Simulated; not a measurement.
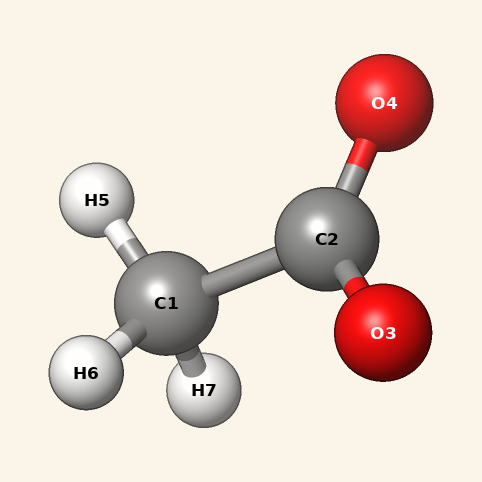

The atoms are numbered. The species has charge −1 and is a spin singlet. The geometry was computed by an optimisation with PBE0-D4/def2-TZVPD. No frequency run is at hand to confirm it as a minimum.

Which atoms are bonded, and how long are the bonds?

| bond | length (Å) |
| --- | --- |
| C1–C2 | 1.551 |
| C1–H5 | 1.093 |
| C1–H6 | 1.093 |
| C1–H7 | 1.096 |
| C2–O3 | 1.250 |
| C2–O4 | 1.249 |

Timing: the PBE0-D4/def2-TZVPD relaxation behind this took 16 s of wall time on one NVIDIA H100 GPU, with 2 threads of AMD EPYC 7R13. Shared host and GPU; development build.
